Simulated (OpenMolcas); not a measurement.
**Multiconfigurational calculation for Os⁶⁺ complex**

- system: Os⁶⁺ with 6 ligands (F; tetragonal octahedron, 1.85 Å), with no charges around it.
- method: state-averaged SS-CASPT2, IPEA shift 0.25, imaginary shift 0.2 hartree, closed shells 5s 5p of the metal and the valence shells of the ligands correlated, active space 2 electrons in the shell 5d, basis ANO-RCC-VDZP on the metal and ANO-RCC-VDZP on the ligands, DKH2 scalar Hamiltonian, spin-orbit coupling by RASSI with atomic mean-field integrals (OpenMolcas)

Input:
```
&GATEWAY
Coord
7

Os 0.0 0.0 0.0
F 1.850000 0.000000 0.000000
F 0.000000 1.850000 0.000000
F -1.850000 0.000000 0.000000
F 0.000000 -1.850000 0.000000
F 0.000000 0.000000 2.035000
F 0.000000 0.000000 -2.035000
Basis=Os.ANO-RCC-VDZP,F.ANO-RCC-VDZP
Group=XYZ
NoMove
AngMom=0.0 0.0 0.0
AMFI
RICD
&SEWARD
&RASSCF
FileOrb=start.orb
Symmetry=1
Spin=3
nActEl=2 0 0
Inactive=30 34
Ras2=5 0
CIRoot=10 10 1
SDav=10
CIMx=300
Iter=150 100
PrWF=0.3
OrbListing=Nothing
MaxOrb=0
LevShft=1.0
>>> COPY $Project.JobIph JOB001
&RASSCF
FileOrb=start.orb
Symmetry=1
Spin=1
nActEl=2 0 0
Inactive=30 34
Ras2=5 0
CIRoot=15 15 1
SDav=15
CIMx=300
Iter=150 100
PrWF=0.3
OrbListing=Nothing
MaxOrb=0
LevShft=1.0
>>> COPY $Project.JobIph JOB002
&RASSI
NrOfJobIphs=2 10 15
1 2 3 4 5 6 7 8 9 10
1 2 3 4 5 6 7 8 9 10 11 12 13 14 15
IphNames
JOB001
JOB002
EJob
SpinOrbit
DIPRint=1.0
SOCoupling=1000.0
Subsets=2
Property=9
'ANGMOM' 1 'ANGMOM' 2 'ANGMOM' 3 'MLTPL  1' 1 'MLTPL  1' 2 'MLTPL  1' 3
'AMFI' 1 'AMFI' 2 'AMFI' 3
SOProperty=3
'ANGMOM' 1 'ANGMOM' 2 'ANGMOM' 3
>>> COPY JOB001 $Project.JobIph
&CASPT2
Multistate=10 1 2 3 4 5 6 7 8 9 10
NoMult
Frozen=17 19
IPEA=0.25
Imaginary=0.2
MaxIter=60
WThr=0.0 0.3 0.05
PrWF=0.5
NoMix
>>> COPY JOB002 $Project.JobIph
&CASPT2
Multistate=15 1 2 3 4 5 6 7 8 9 10 11 12 13 14 15
NoMult
Frozen=17 19
IPEA=0.25
Imaginary=0.2
MaxIter=60
WThr=0.0 0.3 0.05
PrWF=0.5
NoMix
```

The file start.orb holds starting orbitals from an earlier step. A driver script formed the levels outside the program, from RASSI's spin-orbit matrix and the CASPT2 energies (for multi-state variants, the effective Hamiltonian), averaged over the components of each term or state. The log and the time are those of the CASPT2 step.

Hardware: 1 thread of Arm Neoverse V1, 24 GiB of memory available, shared host.

Command:
```bash
OMP_NUM_THREADS=1 MOLCAS_MEM=2457 MOLCAS_PROJECT=a pymolcas a.inp > a.log  # once for each step of the input, in one work folder
```

Log (extracts):
```
--- CASPT2 ---
Orbital specifications:
      -----------------------

      Symmetry species                           1   2
                                                ag  au
      Frozen orbitals                           17  19
      Inactive orbitals                         13  15
      Active orbitals                            5   0
      Secondary orbitals                        43  40
      Deleted orbitals                           0   0
      Number of basis functions                 78  74
Type of calculation                        SS-CASPT2
      Fock operator                              state-specific
      IPEA shift                                 0.25
      Real shift                                 0.00
      Imaginary shift                            0.20
      The input orbitals will be transformed to quasi-canonical
Reference energy:      -17834.7936086973
      E2 (Non-variational):      -1.7678648151
      Shift correction:          -0.0094294097
      E2 (Variational):          -1.7772942248
      Total energy:          -17836.5709029221
      Residual norm:              0.0000009625
      Reference weight:           0.65092
      Contributions to the CASPT2 correlation energy
      Active & Virtual Only:         -0.0023933923
      One Inactive Excited:          -0.1235298319
      Two Inactive Excited:          -1.6419415909
Reference energy:      -17834.7793755324
      E2 (Non-variational):      -1.7698426069
      Shift correction:          -0.0095561181
      E2 (Variational):          -1.7793987250
      Total energy:          -17836.5587742573
      Residual norm:              0.0000002411
      Reference weight:           0.64982
      Contributions to the CASPT2 correlation energy
      Active & Virtual Only:         -0.0025224165
      One Inactive Excited:          -0.1251877229
      Two Inactive Excited:          -1.6421324675
::    CASPT2 Root  1     Total energy: -17836.57090292
::    CASPT2 Root  2     Total energy: -17836.55877426
::    CASPT2 Root  3     Total energy: -17836.55877431
::    CASPT2 Root  4     Total energy: -17836.41205288
::    CASPT2 Root  5     Total energy: -17836.40584601
::    CASPT2 Root  6     Total energy: -17836.40584607
::    CASPT2 Root  7     Total energy: -17836.36392458
::    CASPT2 Root  8     Total energy: -17836.36392453
::    CASPT2 Root  9     Total energy: -17836.33666214
::    CASPT2 Root 10     Total energy: -17836.22207987
--- CASPT2 ---
Orbital specifications:
      -----------------------

      Symmetry species                           1   2
                                                ag  au
      Frozen orbitals                           17  19
      Inactive orbitals                         13  15
      Active orbitals                            5   0
      Secondary orbitals                        43  40
      Deleted orbitals                           0   0
      Number of basis functions                 78  74
Type of calculation                        SS-CASPT2
      Fock operator                              state-specific
      IPEA shift                                 0.25
      Real shift                                 0.00
      Imaginary shift                            0.20
      The input orbitals will be transformed to quasi-canonical
Reference energy:      -17834.7565583612
      E2 (Non-variational):      -1.7784833552
      Shift correction:          -0.0096899119
      E2 (Variational):          -1.7881732672
      Total energy:          -17836.5447316284
      Residual norm:              0.0000009269
      Reference weight:           0.64795
      Contributions to the CASPT2 correlation energy
      Active & Virtual Only:         -0.0043921828
      One Inactive Excited:          -0.1243917857
      Two Inactive Excited:          -1.6496993867
Reference energy:      -17834.7450706953
      E2 (Non-variational):      -1.7948337319
      Shift correction:          -0.0110617852
      E2 (Variational):          -1.8058955171
      Total energy:          -17836.5509662124
      Residual norm:              0.0000000564
      Reference weight:           0.63900
      Contributions to the CASPT2 correlation energy
      Active & Virtual Only:         -0.0045438071
      One Inactive Excited:          -0.1318032122
      Two Inactive Excited:          -1.6584867126
::    CASPT2 Root  1     Total energy: -17836.54473163
::    CASPT2 Root  2     Total energy: -17836.55096621
::    CASPT2 Root  3     Total energy: -17836.53332640
::    CASPT2 Root  4     Total energy: -17836.53332635
::    CASPT2 Root  5     Total energy: -17836.53939362
::    CASPT2 Root  6     Total energy: -17836.49870447
::    CASPT2 Root  7     Total energy: -17836.39382059
::    CASPT2 Root  8     Total energy: -17836.39197392
::    CASPT2 Root  9     Total energy: -17836.39197406
::    CASPT2 Root 10     Total energy: -17836.34857112
::    CASPT2 Root 11     Total energy: -17836.34857124
::    CASPT2 Root 12     Total energy: -17836.32658962
::    CASPT2 Root 13     Total energy: -17836.21659146
::    CASPT2 Root 14     Total energy: -17836.20888021
::    CASPT2 Root 15     Total energy: -17836.11806211
```

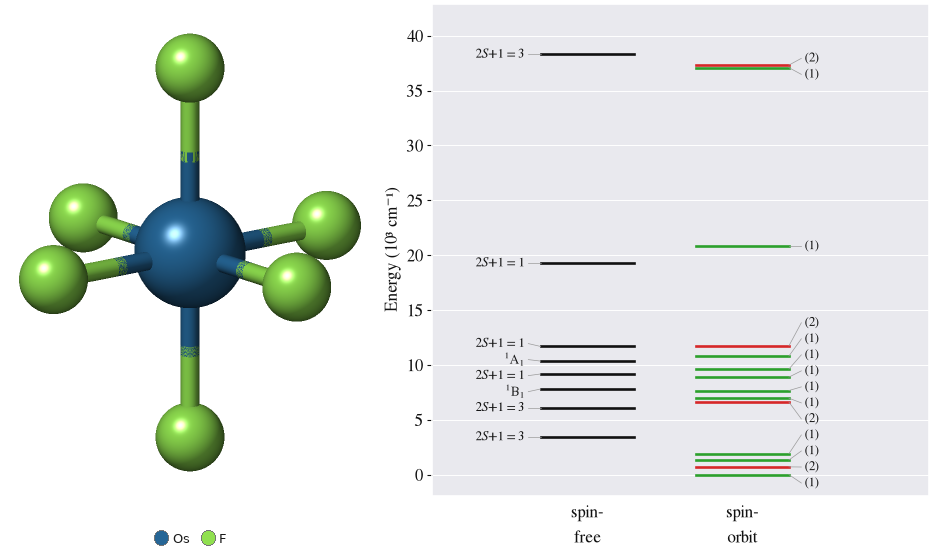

Fig. 1: Os⁶⁺ (5d²) with 6 ligands, F⁻, at 1.85 Å (arrangement: tetragonal octahedron, D4h), axial distortion 1.1, and its levels. Labels give the representation in O, Td, D4 or D3 as the site allows (double group for half-integer spin) where it could be assigned and, in brackets, the degeneracy; spin-free states, where drawn, share the zero of the spin-orbit levels. The ground level is non-degenerate, 90 % from states of spin multiplicity 3. The next level lies at 707 cm⁻¹.

Results in brief:

```
                                 quantity                 value
                                  outcome             converged
      energy of the lowest spin-free term  −17836.57090 hartree
    energy of the lowest spin-orbit level  −17836.58653 hartree
                CASPT2 correlation energy       −1.7773 hartree
largest spread among components of a term              0.0 cm⁻¹
                  lowest reference weight                 0.629
                                wall time                  77 s
                              peak memory               0.6 GiB
```

Notes:

To bear in mind: covalent bonds, ligand orbitals missing from the active space; distances are set from ionic radii, not optimised.
